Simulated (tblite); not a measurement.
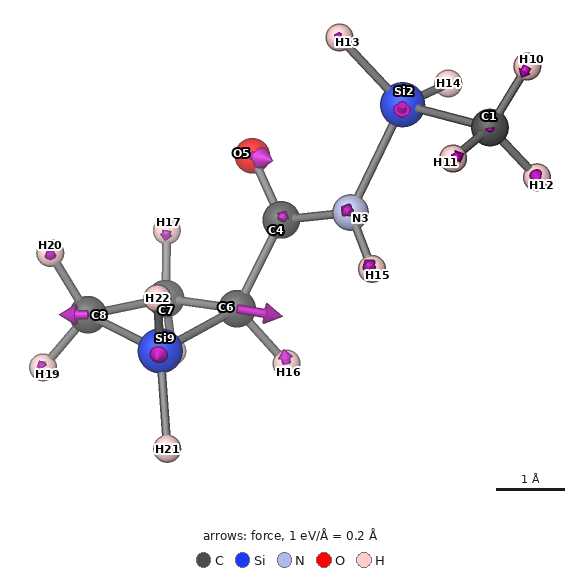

Starting geometry of C$_{5}$H$_{13}$NOSi$_{2}$ with the computed forces as purple arrows. The picture is a ball-and-stick view, seen from a free direction.

These are results of tblite 0.8.0, GFN2-xTB geometry optimisation, gas phase, not measurements. 

### What follows when this structure is relaxed?

It isn't relaxed: the largest force vector, on a C atom, is 3.53 eV/Å. The final displacements have little in common with the starting forces (cosine between the two patterns 0.12). An H atom moves most after the best rigid fit: 0.92 Å. By element the largest moves are H 0.92 Å, O 0.58 Å, Si 0.42 Å, C 0.38 Å, N 0.14 Å. Some distances before and after: O–Si 3.034 → 2.661 Å, C–Si 1.851 → 1.934 Å, N–Si 1.810 → 1.752 Å, C–Si 1.854 → 1.907 Å. Bond angles that change, for instance: O–C–C 116.0° → 124.2°, Si–C–H 105.3° → 112.2°, Si–N–C 119.6° → 113.1°. Among other motions, torsion angles change about C–C by about 25°, C–C by about 20°. After 174 geometry steps the energy has fallen by 0.804 eV. The run took 3 s on 1 thread of Arm Neoverse N1, on a shared host.
